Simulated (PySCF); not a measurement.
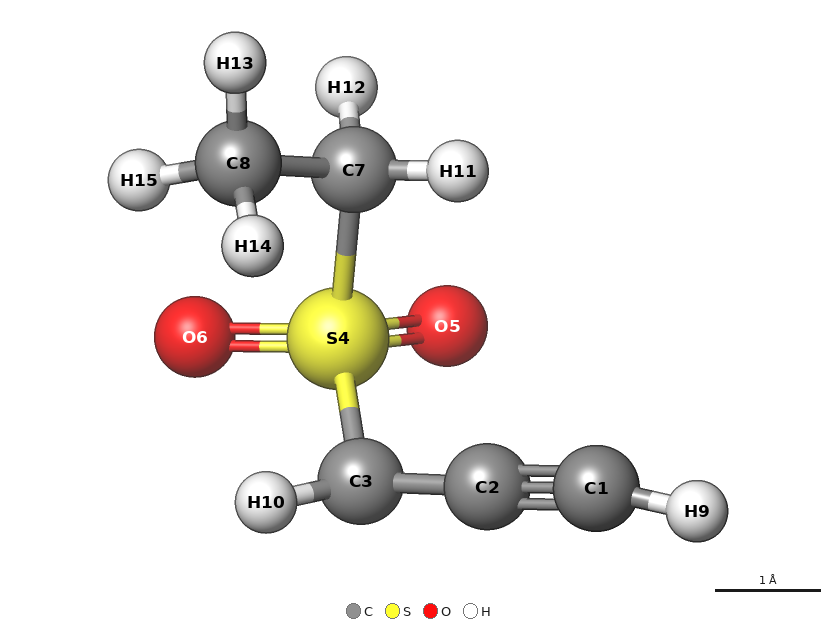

Numbered structure. The species has charge −1 and is a spin singlet. The computed structure is the end point of a GFN2-xTB optimisation. No frequency run is at hand to confirm it as a minimum.

Estimate the angles C2–C3–S4, C2–C3–H10, C3–S4–O6, C3–S4–C7, S4–C7–C8, S4–C7–H11, O5–S4–C7, O6–S4–C7, C7–C8–H13, C7–C8–H14, C8–C7–H11, C8–C7–H12.

| angle | degrees |
| --- | --- |
| C2–C3–S4 | 115.3 |
| C2–C3–H10 | 118.5 |
| C3–S4–O6 | 109.6 |
| C3–S4–C7 | 112.3 |
| S4–C7–C8 | 108.6 |
| S4–C7–H11 | 105.6 |
| O5–S4–C7 | 102.9 |
| O6–S4–C7 | 104.2 |
| C7–C8–H13 | 112.4 |
| C7–C8–H14 | 109.7 |
| C8–C7–H11 | 113.2 |
| C8–C7–H12 | 112.8 |

The TDDFT CAM-B3LYP/def2-SVPD run behind this (15 atoms in its input) needed 55 s on one thread (processor not recorded).
